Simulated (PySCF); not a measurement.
**Run report: C2H5FO2Si, NMR shielding calculation**

- system: C2H5FO2Si
- method: GIAO wB97X-D/pcSseg-2 NMR shielding, non-relativistic, gas phase (PySCF 2.14.0)

The geometry comes from this level: PBE0-D3(BJ)/def2-SVP. Figures and captions count atoms from 1; the log counts them from 0 in places.

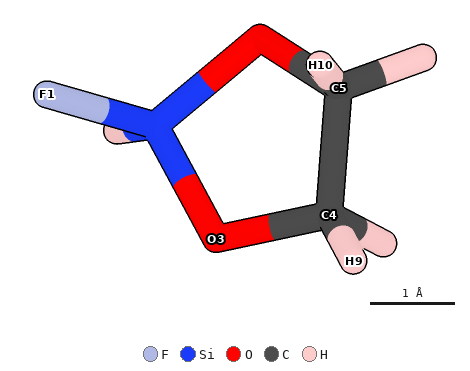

The input geometry (stick view, seen at a tilt; atoms are numbered from 1 in the order of the input). Bond lengths as drawn: C–C 1.54 Å, C–H 1.10 Å, C–O 1.42 Å, F–Si 1.61 Å, H–Si 1.47 Å and O–Si 1.66 Å.

**Key numbers**

- outcome: converged
- total energy: −619.193995 hartree
- HOMO: −10.30 eV
- LUMO: 2.27 eV
- dipole moment: 2.34 D
- isotropic shielding, F: 311.2 ppm
- isotropic shielding, Si: 376.8 ppm
- isotropic shielding, O: 269.6 to 272.8 ppm
- isotropic shielding, C: 115.2 to 116.7 ppm
- isotropic shielding, H: 26.5 to 27.5 ppm
- hardware: 1 CPU thread, shared host
- wall time: 69 s
- peak memory: 1.3 GiB

**Input file**
```
{"job": {"xc": "wB97X-D", "basis": "pcSseg-2", "kind": "nmr", "pop": true}, "charge": 0, "multiplicity": 1}
F      2.628566     0.311116    -0.596359
Si     1.451504    -0.278083     0.334802
O      0.364401    -1.128440    -0.586205
C     -0.933954    -0.582445    -0.416786
C     -0.766292     0.861561     0.079884
O      0.412039     0.897546     0.871347
H      2.109511    -1.015632     1.423914
H     -1.493061    -1.187598     0.319540
H     -1.478448    -0.621746    -1.372877
H     -0.664090     1.559988    -0.770180
H     -1.624752     1.186402     0.686956
```

The first line tells a small driver script what to run in PySCF; the rest is the geometry in Å.

Launch command:
```bash
OMP_NUM_THREADS=1 python <driver script> task.json out
```

**Log**
```
coarse grid: 10160 points
cycle   1  E = -619.0065678065  dE =  9.347e-01  |g| = 1.056e+00  |ddm| = 2.378e+00
cycle   2  E = -618.9488280900  dE =  5.774e-02  |g| = 1.259e+00  |ddm| = 1.079e+00
cycle   3  E = -619.1960264975  dE = -2.472e-01  |g| = 4.598e-02  |ddm| = 5.779e-01
cycle   4  E = -619.1964622679  dE = -4.358e-04  |g| = 2.099e-02  |ddm| = 5.017e-02
cycle   5  E = -619.1965291972  dE = -6.693e-05  |g| = 1.007e-02  |ddm| = 1.768e-02
cycle   6  E = -619.1965442407  dE = -1.504e-05  |g| = 2.065e-03  |ddm| = 5.720e-03
cycle   7  E = -619.1965450070  dE = -7.663e-07  |g| = 3.722e-04  |ddm| = 2.107e-03
final grid: 95224 points
cycle   8  E = -619.1939836353  dE = -1.624e-04  |g| = 8.224e-03  |ddm| = 4.220e-02
cycle   9  E = -619.1939842155  dE = -5.802e-07  |g| = 8.698e-03  |ddm| = 8.201e-03
cycle  10  E = -619.1939949519  dE = -1.074e-05  |g| = 7.750e-04  |ddm| = 3.432e-03
cycle  11  E = -619.1939950320  dE = -8.009e-08  |g| = 3.755e-04  |ddm| = 7.416e-04
cycle  12  E = -619.1939950598  dE = -2.779e-08  |g| = 7.256e-05  |ddm| = 2.569e-04
cycle  13  E = -619.1939950608  dE = -1.011e-09  |g| = 2.629e-05  |ddm| = 7.294e-05
cycle  14  E = -619.1939950609  dE = -1.583e-10  |g| = 1.117e-05  |ddm| = 2.860e-05
```

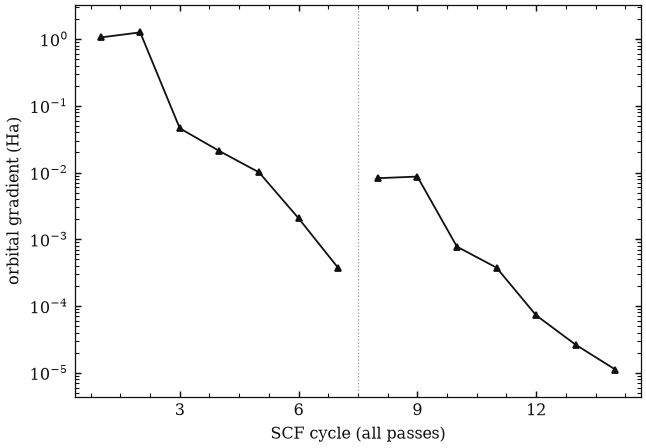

Convergence of the self-consistent field: orbital gradient against the SCF cycle. The dotted line marks the change from a coarse to the final integration grid. The first 7 cycles use a coarse grid, the final grid takes over at cycle 8, and the field converges after 14 cycles in all.

```
converged SCF energy = -619.1939950609

GIAO shielding tensors (ppm)
atom      isotropic    diamagn.    paramagn.     s11        s22        s33       span
  0 F      311.216     466.858    -155.642    252.423    283.762    397.463    145.040
  1 Si     376.809     875.725    -498.917    352.573    383.419    394.434     41.861
  2 O      272.824     389.933    -117.109    208.903    278.921    330.646    121.743
  3 C      115.233     239.658    -124.425     83.685    104.827    157.187     73.503
  4 C      116.714     240.517    -123.803     88.648    104.334    157.160     68.513
  5 O      269.648     389.666    -120.018    204.130    270.657    334.157    130.027
  6 H       26.491      28.194      -1.703     22.700     23.844     32.930     10.231
  7 H       27.467      29.593      -2.126     22.629     25.907     33.866     11.236
  8 H       27.362      28.758      -1.396     23.877     25.750     32.460      8.583
  9 H       27.394      29.887      -2.493     22.928     25.734     33.520     10.592
 10 H       27.479      28.799      -1.320     23.979     25.805     32.654      8.675
```

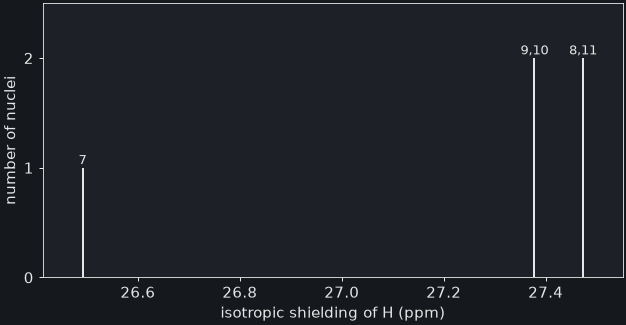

Isotropic shieldings of the hydrogen nuclei in this fixed geometry, labelled by atom number; shielding grows to the right, so chemical shift grows to the left. The least shielded is H7 (26.5 ppm), the most shielded H11 (27.5 ppm).

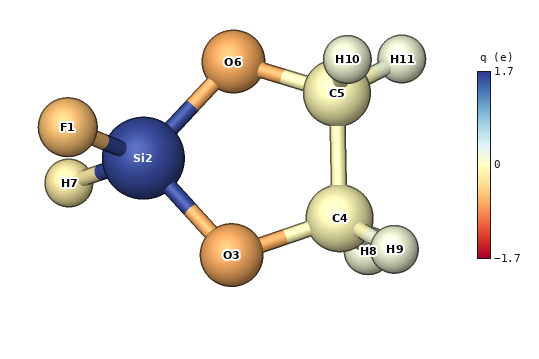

IAO charges, as the colour of each atom (ball-and-stick view, seen at a tilt; atoms are numbered from 1 in the order of the input). By element: F −0.54, Si +1.58, O −0.67 to −0.66, C −0.07 to −0.06 and H −0.16 to +0.15 e.

Hardware used: one thread of Intel Xeon at 2.7 GHz. The machine was shared with other jobs.
